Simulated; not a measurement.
Molecular dynamics of AlSi₂H₇S (part 1 of 3)

- system: AlSi₂H₇S
- method: RKS PBE0/def2-SVP

It belongs to a series of runs on one base structure; here: dynamics from the highest image of the converged band. Figures and captions count atoms from 1; the log counts them from 0 in places.

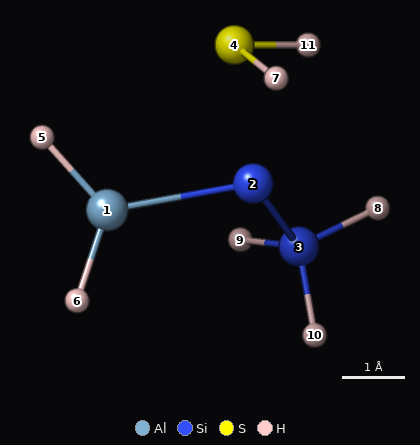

**Figure 1.** The input geometry (ball-and-stick view, seen at a tilt; atoms are numbered from 1 in the order of the input). Sticks mark near contacts. Bond lengths as drawn: Al–H 1.59 to 1.60 Å, Al–Si 2.43 Å, H–S 1.35 to 1.52 Å, H–Si 1.50 Å and Si–Si 2.35 Å.

### Input file
```yaml
crystal:
  periodic: [false, false, false]
  atoms:
    - { symbol: Al, position_ang: [-0.914406, 2.071575, -0.680549] }
    - { symbol: Si, position_ang: [0.675786, 0.235853, -0.820913] }
    - { symbol: Si, position_ang: [1.03363, -0.533955, 1.374016] }
    - { symbol: S, position_ang: [-1.113968, -1.517803, -1.296524] }
    - { symbol: H, position_ang: [-2.360192, 1.965026, -1.345175] }
    - { symbol: H, position_ang: [-0.440921, 3.451953, -0.036582] }
    - { symbol: H, position_ang: [0.157997, -1.0109, -1.958321] }
    - { symbol: H, position_ang: [1.566115, -1.935526, 1.334105] }
    - { symbol: H, position_ang: [-0.200188, -0.557375, 2.225731] }
    - { symbol: H, position_ang: [2.056315, 0.333102, 2.041487] }
    - { symbol: H, position_ang: [-0.394871, -2.558849, -0.816776] }
basis:
  gaussian: { orbitals: def2-SVP }
hamiltonian:
  xc: pbe0
md:
  timestep: 0.5
  n_steps: 200
  ensemble: nve
  temperature: 300.0
  initial_velocities: maxwell_boltzmann
  seed: 4210
```

Machine: 2 threads of Intel Xeon (Sapphire Rapids), 16 GiB of memory available, shared host.

Launch command:
```bash
dft run input.yaml --threads 2 --pin off --max-ram 3072MiB --backend cpu --events-out ev --progress --plain --runs-dir out
```

### The program's output
```
Engine: dft, x86_64-unknown-linux-gnu
Functional definition: PBE0
  parameter a = 0.25
  parameter kappa = 0.804
  parameter beta = 0.06672455060314922
  exchange = (1 - a)*pbe_x(kappa = kappa, mu = beta*pi^2/3) + a*exact_x
  correlation = pbe_c(beta = beta)
1084 factors; integrals over basis functions are off by at most 2.6e-4 eV
mean field evaluation 1: about -33274.6549 eV, gradient 1.2e1 eV
mean field evaluation 2: about -33275.1133 eV, gradient 6.2e0 eV
mean field evaluation 4: about -33275.2890 eV, gradient 8.3e-1 eV
mean field evaluation 8: about -33275.2891 eV, gradient 1.2e-2 eV
mean field -33275.28908617 eV, -1222.8443191156 hartree, gradient 2.5e-5 eV, S^2 0.000000; 0 other end points of the search recorded, 0 dependent functions left out
the calculation of the forces begins
reference -33275.28911967 eV, -1222.8443203468 hartree; 32, 32 occupied and 75, 75 virtual orbitals, 1084 factors
md step     0: t =     0.00 fs  T =   300.0 K  F+E_penalty+E_count = -33275.28908617 eV  E_kin = 0.349002 eV  conserved = -33274.94008417 eV  (25 SCF iters)
these checks for a lower state are left out or cut short: starts, cluster_reference, orbital_swaps, neighbouring_geometries, increment
1084 factors; integrals over basis functions are off by at most 2.6e-4 eV
mean field evaluation 16: about -33275.2857 eV, gradient 7.2e-1 eV
mean field -33275.28485676 eV, -1222.8441636877 hartree, gradient 3.7e-5 eV, S^2 0.000000; 0 other end points of the search recorded, 0 dependent functions left out
the calculation of the forces begins
reference -33275.28489027 eV, -1222.8441649193 hartree; 32, 32 occupied and 75, 75 virtual orbitals, 1084 factors
md step     1: t =     0.50 fs  T =   296.4 K  F+E_penalty+E_count = -33275.28485676 eV  E_kin = 0.344819 eV  conserved = -33274.94003789 eV  (25 SCF iters)
[... from here on the SCF iterations and repeated set-up lines of each step are left out, up to the last step ...]
md step     2: t =     1.00 fs  T =   286.2 K  F+E_penalty+E_count = -33275.27292392 eV  E_kin = 0.332995 eV  conserved = -33274.93992873 eV  (25 SCF iters)
md step     3: t =     1.50 fs  T =   271.0 K  F+E_penalty+E_count = -33275.25498588 eV  E_kin = 0.315210 eV  conserved = -33274.93977604 eV  (25 SCF iters)
md step     4: t =     2.00 fs  T =   252.6 K  F+E_penalty+E_count = -33275.23343695 eV  E_kin = 0.293832 eV  conserved = -33274.93960526 eV  (25 SCF iters)
md step     5: t =     2.50 fs  T =   233.4 K  F+E_penalty+E_count = -33275.21097368 eV  E_kin = 0.271532 eV  conserved = -33274.93944161 eV  (25 SCF iters)
md step     6: t =     3.00 fs  T =   215.7 K  F+E_penalty+E_count = -33275.19018435 eV  E_kin = 0.250876 eV  conserved = -33274.93930873 eV  (25 SCF iters)
md step     7: t =     3.50 fs  T =   201.1 K  F+E_penalty+E_count = -33275.17317716 eV  E_kin = 0.233954 eV  conserved = -33274.93922343 eV  (25 SCF iters)
md step     8: t =     4.00 fs  T =   190.9 K  F+E_penalty+E_count = -33275.16131070 eV  E_kin = 0.222116 eV  conserved = -33274.93919448 eV  (25 SCF iters)
md step     9: t =     4.50 fs  T =   185.5 K  F+E_penalty+E_count = -33275.15505771 eV  E_kin = 0.215837 eV  conserved = -33274.93922073 eV  (25 SCF iters)
md step    10: t =     5.00 fs  T =   184.6 K  F+E_penalty+E_count = -33275.15401634 eV  E_kin = 0.214722 eV  conserved = -33274.93929420 eV  (25 SCF iters)
md step    11: t =     5.50 fs  T =   187.1 K  F+E_penalty+E_count = -33275.15704224 eV  E_kin = 0.217642 eV  conserved = -33274.93939982 eV  (25 SCF iters)
md step    12: t =     6.00 fs  T =   191.6 K  F+E_penalty+E_count = -33275.16247498 eV  E_kin = 0.222954 eV  conserved = -33274.93952121 eV  (25 SCF iters)
md step    13: t =     6.50 fs  T =   196.6 K  F+E_penalty+E_count = -33275.16840574 eV  E_kin = 0.228765 eV  conserved = -33274.93964077 eV  (25 SCF iters)
md step    14: t =     7.00 fs  T =   200.5 K  F+E_penalty+E_count = -33275.17295752 eV  E_kin = 0.233216 eV  conserved = -33274.93974183 eV  (25 SCF iters)
md step    15: t =     7.50 fs  T =   201.8 K  F+E_penalty+E_count = -33275.17454927 eV  E_kin = 0.234739 eV  conserved = -33274.93981040 eV  (25 SCF iters)
md step    16: t =     8.00 fs  T =   199.7 K  F+E_penalty+E_count = -33275.17212341 eV  E_kin = 0.232288 eV  conserved = -33274.93983533 eV  (25 SCF iters)
md step    17: t =     8.50 fs  T =   193.8 K  F+E_penalty+E_count = -33275.16532181 eV  E_kin = 0.225511 eV  conserved = -33274.93981063 eV  (25 SCF iters)
md step    18: t =     9.00 fs  T =   184.7 K  F+E_penalty+E_count = -33275.15458173 eV  E_kin = 0.214846 eV  conserved = -33274.93973580 eV  (25 SCF iters)
md step    19: t =     9.50 fs  T =   173.2 K  F+E_penalty+E_count = -33275.14112613 eV  E_kin = 0.201507 eV  conserved = -33274.93961936 eV  (26 SCF iters)
md step    20: t =    10.00 fs  T =   161.0 K  F+E_penalty+E_count = -33275.12681569 eV  E_kin = 0.187336 eV  conserved = -33274.93948010 eV  (25 SCF iters)
md step    21: t =    10.50 fs  T =   150.0 K  F+E_penalty+E_count = -33275.11385268 eV  E_kin = 0.174509 eV  conserved = -33274.93934382 eV  (25 SCF iters)
md step    22: t =    11.00 fs  T =   141.9 K  F+E_penalty+E_count = -33275.10437354 eV  E_kin = 0.165135 eV  conserved = -33274.93923902 eV  (25 SCF iters)
md step    23: t =    11.50 fs  T =   138.2 K  F+E_penalty+E_count = -33275.10000788 eV  E_kin = 0.160819 eV  conserved = -33274.93918867 eV  (25 SCF iters)
md step    24: t =    12.00 fs  T =   139.5 K  F+E_penalty+E_count = -33275.10152239 eV  E_kin = 0.162319 eV  conserved = -33274.93920367 eV  (25 SCF iters)
md step    25: t =    12.50 fs  T =   145.6 K  F+E_penalty+E_count = -33275.10865552 eV  E_kin = 0.169377 eV  conserved = -33274.93927854 eV  (25 SCF iters)
md step    26: t =    13.00 fs  T =   155.4 K  F+E_penalty+E_count = -33275.12019949 eV  E_kin = 0.180805 eV  conserved = -33274.93939457 eV  (25 SCF iters)
md step    27: t =    13.50 fs  T =   167.4 K  F+E_penalty+E_count = -33275.13429487 eV  E_kin = 0.194770 eV  conserved = -33274.93952461 eV  (25 SCF iters)
md step    28: t =    14.00 fs  T =   179.8 K  F+E_penalty+E_count = -33275.14884304 eV  E_kin = 0.209199 eV  conserved = -33274.93964360 eV  (25 SCF iters)
md step    29: t =    14.50 fs  T =   191.0 K  F+E_penalty+E_count = -33275.16190127 eV  E_kin = 0.222168 eV  conserved = -33274.93973329 eV  (25 SCF iters)
md step    30: t =    15.00 fs  T =   199.6 K  F+E_penalty+E_count = -33275.17196902 eV  E_kin = 0.232182 eV  conserved = -33274.93978657 eV  (25 SCF iters)
md step    31: t =    15.50 fs  T =   204.9 K  F+E_penalty+E_count = -33275.17811984 eV  E_kin = 0.238316 eV  conserved = -33274.93980382 eV  (25 SCF iters)
md step    32: t =    16.00 fs  T =   206.5 K  F+E_penalty+E_count = -33275.18000874 eV  E_kin = 0.240218 eV  conserved = -33274.93979119 eV  (25 SCF iters)
md step    33: t =    16.50 fs  T =   204.6 K  F+E_penalty+E_count = -33275.17779928 eV  E_kin = 0.238046 eV  conserved = -33274.93975300 eV  (25 SCF iters)
md step    34: t =    17.00 fs  T =   199.8 K  F+E_penalty+E_count = -33275.17207796 eV  E_kin = 0.232383 eV  conserved = -33274.93969546 eV  (26 SCF iters)
md step    35: t =    17.50 fs  T =   192.7 K  F+E_penalty+E_count = -33275.16376646 eV  E_kin = 0.224144 eV  conserved = -33274.93962201 eV  (26 SCF iters)
md step    36: t =    18.00 fs  T =   184.4 K  F+E_penalty+E_count = -33275.15405288 eV  E_kin = 0.214516 eV  conserved = -33274.93953706 eV  (26 SCF iters)
md step    37: t =    18.50 fs  T =   176.1 K  F+E_penalty+E_count = -33275.14431689 eV  E_kin = 0.204871 eV  conserved = -33274.93944597 eV  (26 SCF iters)
md step    38: t =    19.00 fs  T =   169.1 K  F+E_penalty+E_count = -33275.13603599 eV  E_kin = 0.196680 eV  conserved = -33274.93935567 eV  (26 SCF iters)
md step    39: t =    19.50 fs  T =   164.5 K  F+E_penalty+E_count = -33275.13066256 eV  E_kin = 0.191386 eV  conserved = -33274.93927648 eV  (26 SCF iters)
md step    40: t =    20.00 fs  T =   163.5 K  F+E_penalty+E_count = -33275.12946604 eV  E_kin = 0.190248 eV  conserved = -33274.93921836 eV  (26 SCF iters)
md step    41: t =    20.50 fs  T =   166.9 K  F+E_penalty+E_count = -33275.13336618 eV  E_kin = 0.194175 eV  conserved = -33274.93919129 eV  (26 SCF iters)
md step    42: t =    21.00 fs  T =   175.0 K  F+E_penalty+E_count = -33275.14277895 eV  E_kin = 0.203577 eV  conserved = -33274.93920193 eV  (25 SCF iters)
md step    43: t =    21.50 fs  T =   187.6 K  F+E_penalty+E_count = -33275.15751860 eV  E_kin = 0.218268 eV  conserved = -33274.93925082 eV  (25 SCF iters)
md step    44: t =    22.00 fs  T =   204.1 K  F+E_penalty+E_count = -33275.17679813 eV  E_kin = 0.237467 eV  conserved = -33274.93933155 eV  (25 SCF iters)
md step    45: t =    22.50 fs  T =   223.4 K  F+E_penalty+E_count = -33275.19935287 eV  E_kin = 0.259926 eV  conserved = -33274.93942690 eV  (25 SCF iters)
md step    46: t =    23.00 fs  T =   244.3 K  F+E_penalty+E_count = -33275.22370359 eV  E_kin = 0.284190 eV  conserved = -33274.93951317 eV  (25 SCF iters)
md step    47: t =    23.50 fs  T =   265.6 K  F+E_penalty+E_count = -33275.24852385 eV  E_kin = 0.308958 eV  conserved = -33274.93956628 eV  (25 SCF iters)
md step    48: t =    24.00 fs  T =   286.7 K  F+E_penalty+E_count = -33275.27303743 eV  E_kin = 0.333474 eV  conserved = -33274.93956314 eV  (25 SCF iters)
md step    49: t =    24.50 fs  T =   307.6 K  F+E_penalty+E_count = -33275.29736391 eV  E_kin = 0.357872 eV  conserved = -33274.93949169 eV  (25 SCF iters)
md step    50: t =    25.00 fs  T =   329.5 K  F+E_penalty+E_count = -33275.32269637 eV  E_kin = 0.383340 eV  conserved = -33274.93935659 eV  (25 SCF iters)
md step    51: t =    25.50 fs  T =   354.2 K  F+E_penalty+E_count = -33275.35122969 eV  E_kin = 0.412050 eV  conserved = -33274.93917950 eV  (25 SCF iters)
md step    52: t =    26.00 fs  T =   384.1 K  F+E_penalty+E_count = -33275.38581985 eV  E_kin = 0.446823 eV  conserved = -33274.93899699 eV  (25 SCF iters)
md step    53: t =    26.50 fs  T =   421.7 K  F+E_penalty+E_count = -33275.42942584 eV  E_kin = 0.490576 eV  conserved = -33274.93885029 eV  (25 SCF iters)
md step    54: t =    27.00 fs  T =   469.1 K  F+E_penalty+E_count = -33275.48447584 eV  E_kin = 0.545702 eV  conserved = -33274.93877425 eV  (25 SCF iters)
md step    55: t =    27.50 fs  T =   527.4 K  F+E_penalty+E_count = -33275.55233216 eV  E_kin = 0.613544 eV  conserved = -33274.93878772 eV  (25 SCF iters)
md step    56: t =    28.00 fs  T =   596.7 K  F+E_penalty+E_count = -33275.63300663 eV  E_kin = 0.694118 eV  conserved = -33274.93888831 eV  (25 SCF iters)
md step    57: t =    28.50 fs  T =   675.8 K  F+E_penalty+E_count = -33275.72519571 eV  E_kin = 0.786139 eV  conserved = -33274.93905644 eV  (25 SCF iters)
md step    58: t =    29.00 fs  T =   762.7 K  F+E_penalty+E_count = -33275.82658503 eV  E_kin = 0.887322 eV  conserved = -33274.93926351 eV  (25 SCF iters)
md step    59: t =    29.50 fs  T =   855.1 K  F+E_penalty+E_count = -33275.93429346 eV  E_kin = 0.994811 eV  conserved = -33274.93948206 eV  (25 SCF iters)
md step    60: t =    30.00 fs  T =   950.4 K  F+E_penalty+E_count = -33276.04530345 eV  E_kin = 1.105610 eV  conserved = -33274.93969320 eV  (24 SCF iters)
md step    61: t =    30.50 fs  T =  1046.0 K  F+E_penalty+E_count = -33276.15676818 eV  E_kin = 1.216878 eV  conserved = -33274.93989066 eV  (25 SCF iters)
md step    62: t =    31.00 fs  T =  1139.9 K  F+E_penalty+E_count = -33276.26614945 eV  E_kin = 1.326076 eV  conserved = -33274.94007360 eV  (24 SCF iters)
md step    63: t =    31.50 fs  T =  1230.1 K  F+E_penalty+E_count = -33276.37123012 eV  E_kin = 1.430984 eV  conserved = -33274.94024627 eV  (24 SCF iters)
md step    64: t =    32.00 fs  T =  1314.9 K  F+E_penalty+E_count = -33276.47005004 eV  E_kin = 1.529638 eV  conserved = -33274.94041207 eV  (24 SCF iters)
md step    65: t =    32.50 fs  T =  1392.8 K  F+E_penalty+E_count = -33276.56084192 eV  E_kin = 1.620271 eV  conserved = -33274.94057077 eV  (24 SCF iters)
md step    66: t =    33.00 fs  T =  1462.4 K  F+E_penalty+E_count = -33276.64201065 eV  E_kin = 1.701293 eV  conserved = -33274.94071782 eV  (24 SCF iters)
md step    67: t =    33.50 fs  T =  1522.6 K  F+E_penalty+E_count = -33276.71216717 eV  E_kin = 1.771321 eV  conserved = -33274.94084587 eV  (22 SCF iters)
md step    68: t =    34.00 fs  T =  1572.4 K  F+E_penalty+E_count = -33276.77019476 eV  E_kin = 1.829248 eV  conserved = -33274.94094695 eV  (22 SCF iters)
md step    69: t =    34.50 fs  T =  1611.1 K  F+E_penalty+E_count = -33276.81531667 eV  E_kin = 1.874300 eV  conserved = -33274.94101676 eV  (23 SCF iters)
md step    70: t =    35.00 fs  T =  1638.5 K  F+E_penalty+E_count = -33276.84713661 eV  E_kin = 1.906083 eV  conserved = -33274.94105368 eV  (23 SCF iters)
md step    71: t =    35.50 fs  T =  1654.4 K  F+E_penalty+E_count = -33276.86564574 eV  E_kin = 1.924587 eV  conserved = -33274.94105849 eV  (23 SCF iters)
md step    72: t =    36.00 fs  T =  1659.2 K  F+E_penalty+E_count = -33276.87120084 eV  E_kin = 1.930166 eV  conserved = -33274.94103501 eV  (23 SCF iters)
md step    73: t =    36.50 fs  T =  1653.4 K  F+E_penalty+E_count = -33276.86448614 eV  E_kin = 1.923500 eV  conserved = -33274.94098638 eV  (28 SCF iters)
md step    74: t =    37.00 fs  T =  1638.0 K  F+E_penalty+E_count = -33276.84647959 eV  E_kin = 1.905564 eV  conserved = -33274.94091582 eV  (28 SCF iters)
md step    75: t =    37.50 fs  T =  1614.0 K  F+E_penalty+E_count = -33276.81842400 eV  E_kin = 1.877598 eV  conserved = -33274.94082597 eV  (29 SCF iters)
md step    76: t =    38.00 fs  T =  1582.6 K  F+E_penalty+E_count = -33276.78180497 eV  E_kin = 1.841086 eV  conserved = -33274.94071878 eV  (29 SCF iters)
md step    77: t =    38.50 fs  T =  1545.3 K  F+E_penalty+E_count = -33276.73833470 eV  E_kin = 1.797736 eV  conserved = -33274.94059828 eV  (29 SCF iters)
md step    78: t =    39.00 fs  T =  1503.8 K  F+E_penalty+E_count = -33276.68992315 eV  E_kin = 1.749457 eV  conserved = -33274.94046630 eV  (29 SCF iters)
md step    79: t =    39.50 fs  T =  1459.9 K  F+E_penalty+E_count = -33276.63863518 eV  E_kin = 1.698306 eV  conserved = -33274.94032884 eV  (29 SCF iters)
md step    80: t =    40.00 fs  T =  1415.2 K  F+E_penalty+E_count = -33276.58659593 eV  E_kin = 1.646400 eV  conserved = -33274.94019552 eV  (29 SCF iters)
md step    81: t =    40.50 fs  T =  1371.7 K  F+E_penalty+E_count = -33276.53583298 eV  E_kin = 1.595752 eV  conserved = -33274.94008112 eV  (24 SCF iters)
md step    82: t =    41.00 fs  T =  1330.7 K  F+E_penalty+E_count = -33276.48804759 eV  E_kin = 1.548045 eV  conserved = -33274.94000230 eV  (29 SCF iters)
md step    83: t =    41.50 fs  T =  1293.2 K  F+E_penalty+E_count = -33276.44435388 eV  E_kin = 1.504380 eV  conserved = -33274.93997404 eV  (29 SCF iters)
md step    84: t =    42.00 fs  T =  1259.3 K  F+E_penalty+E_count = -33276.40505003 eV  E_kin = 1.465046 eV  conserved = -33274.94000414 eV  (29 SCF iters)
md step    85: t =    42.50 fs  T =  1228.7 K  F+E_penalty+E_count = -33276.36950733 eV  E_kin = 1.429419 eV  conserved = -33274.94008854 eV  (23 SCF iters)
md step    86: t =    43.00 fs  T =  1200.0 K  F+E_penalty+E_count = -33276.33623899 eV  E_kin = 1.396028 eV  conserved = -33274.94021134 eV  (24 SCF iters)
md step    87: t =    43.50 fs  T =  1171.5 K  F+E_penalty+E_count = -33276.30314802 eV  E_kin = 1.362799 eV  conserved = -33274.94034949 eV  (24 SCF iters)
md step    88: t =    44.00 fs  T =  1141.0 K  F+E_penalty+E_count = -33276.26788806 eV  E_kin = 1.327409 eV  conserved = -33274.94047929 eV  (29 SCF iters)
md step    89: t =    44.50 fs  T =  1106.9 K  F+E_penalty+E_count = -33276.22823447 eV  E_kin = 1.287651 eV  conserved = -33274.94058299 eV  (28 SCF iters)
md step    90: t =    45.00 fs  T =  1067.4 K  F+E_penalty+E_count = -33276.18236783 eV  E_kin = 1.241717 eV  conserved = -33274.94065123 eV  (29 SCF iters)
md step    91: t =    45.50 fs  T =  1021.5 K  F+E_penalty+E_count = -33276.12902362 eV  E_kin = 1.188339 eV  conserved = -33274.94068430 eV  (29 SCF iters)
md step    92: t =    46.00 fs  T =   968.6 K  F+E_penalty+E_count = -33276.06751077 eV  E_kin = 1.126824 eV  conserved = -33274.94068685 eV  (31 SCF iters)
md step    93: t =    46.50 fs  T =   908.6 K  F+E_penalty+E_count = -33275.99766143 eV  E_kin = 1.056999 eV  conserved = -33274.94066206 eV  (30 SCF iters)
md step    94: t =    47.00 fs  T =   841.7 K  F+E_penalty+E_count = -33275.91979040 eV  E_kin = 0.979182 eV  conserved = -33274.94060830 eV  (31 SCF iters)
md step    95: t =    47.50 fs  T =   768.7 K  F+E_penalty+E_count = -33275.83472943 eV  E_kin = 0.894214 eV  conserved = -33274.94051494 eV  (29 SCF iters)
md step    96: t =    48.00 fs  T =   690.8 K  F+E_penalty+E_count = -33275.74398890 eV  E_kin = 0.803624 eV  conserved = -33274.94036527 eV  (29 SCF iters)
md step    97: t =    48.50 fs  T =   610.2 K  F+E_penalty+E_count = -33275.65002616 eV  E_kin = 0.709888 eV  conserved = -33274.94013800 eV  (31 SCF iters)
md step    98: t =    49.00 fs  T =   530.1 K  F+E_penalty+E_count = -33275.55654310 eV  E_kin = 0.616719 eV  conserved = -33274.93982372 eV  (26 SCF iters)
md step    99: t =    49.50 fs  T =   454.9 K  F+E_penalty+E_count = -33275.46862090 eV  E_kin = 0.529187 eV  conserved = -33274.93943377 eV  (31 SCF iters)
md step   100: t =    50.00 fs  T =   389.8 K  F+E_penalty+E_count = -33275.39250358 eV  E_kin = 0.453491 eV  conserved = -33274.93901302 eV  (31 SCF iters)
md step   101: t =    50.50 fs  T =   340.6 K  F+E_penalty+E_count = -33275.33486578 eV  E_kin = 0.396226 eV  conserved = -33274.93863977 eV  (32 SCF iters)
md step   102: t =    51.00 fs  T =   312.2 K  F+E_penalty+E_count = -33275.30158526 eV  E_kin = 0.363179 eV  conserved = -33274.93840651 eV  (32 SCF iters)
md step   103: t =    51.50 fs  T =   307.7 K  F+E_penalty+E_count = -33275.29631677 eV  E_kin = 0.357931 eV  conserved = -33274.93838571 eV  (24 SCF iters)
md step   104: t =    52.00 fs  T =   327.3 K  F+E_penalty+E_count = -33275.31938045 eV  E_kin = 0.380782 eV  conserved = -33274.93859799 eV  (24 SCF iters)
md step   105: t =    52.50 fs  T =   368.3 K  F+E_penalty+E_count = -33275.36745541 eV  E_kin = 0.428459 eV  conserved = -33274.93899662 eV  (31 SCF iters)
md step   106: t =    53.00 fs  T =   425.3 K  F+E_penalty+E_count = -33275.43428613 eV  E_kin = 0.494799 eV  conserved = -33274.93948681 eV  (32 SCF iters)
```

Run time: the PBE0/def2-SVP dynamics run behind this (11 atoms in its input) needed 5.4 min (wall time) on 2 threads of Intel Xeon Platinum 8488C (Sapphire Rapids). The machine was shared, and the program was a development build.
